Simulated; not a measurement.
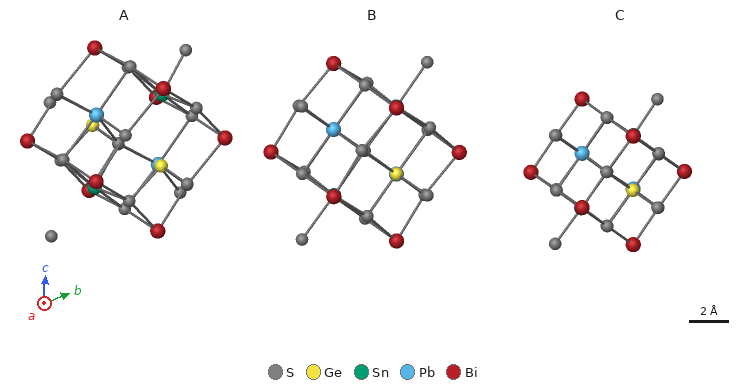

3 geometries from one relaxation of crystalline SnGeBiPbS$_{4}$ (a generated structure, set up in P1) (coarse preliminary run), in shuffled order. The picture is a ball-and-stick view of the atoms within 5.0 Å of the atom that moves most (axes of the cell of the calculation), seen along the a axis.

Case: elements placed on the rock salt lattice with unlike neighbours.

The calculation used DFT PBE, scalar-relativistic, plane waves, PAW. Set-up: plane-wave cutoff 420 eV; k-point mesh 3 × 3 × 3; occupations gaussian; smearing width 0.1 eV; no spin polarisation; cell and atoms relaxed; force threshold 0.04 eV/Å; at most 50 steps.

Put them in the order of the run, from the start to the converged end.

C, B, A. They are steps 0, 8, 26, at +3635 meV per atom, +200 meV per atom relative to the last. The largest moves relative to the cell, 0.58 Å, are those of S atoms. Largest moves by element: S 0.58 Å, Ge 0.30 Å, Sn 0.20 Å, Pb 0.18 Å, Bi 0.17 Å. The volume changes by +108.4 %, with a 6.540 → 8.383 Å (+28.2 %), b 6.540 → 8.893 Å (+36.0 %), c 6.540 → 8.736 Å (+33.6 %), α 60.0° → 55.9°, β 60.0° → 55.3°, γ 60.0° → 55.3°. Among the contacts that change: Ge–S 2.319 → 3.564 Å, Ge–S 2.354 → 3.559 Å, S–Sn 2.315 → 3.491 Å, S–Sn 2.357 → 3.509 Å. Bonds break, among them: Ge–S (2.32 → 3.47 Å), Ge–S (2.32 → 3.56 Å), Ge–S (2.33 → 3.46 Å), Ge–S (2.34 → 3.38 Å). Bond angles that change, for instance: Pb–S–Pb 177.7° → 157.6°, S–Pb–S 177.9° → 157.8°, S–Pb–S 177.1° → 157.7°. The space group stays P1 (No. 1). After 23 accepted moves (26 points after the start) the energy has fallen by 3635 meV per atom. Largest force component: 1.7 eV/Å at the start, 0.038 eV/Å at the end. The pressure goes from 163.99 to 0.10 GPa. The line search rejected the trial step at point 10 of the run. The SCF was repeated twice at an unchanged geometry on a basis and grid sized afresh for the cell, which shifted the energy by 117 meV per atom at most. Cost: 7.6 min on 4 threads of Arm Neoverse V1, with other jobs on the host, peak memory 1.5 GiB.
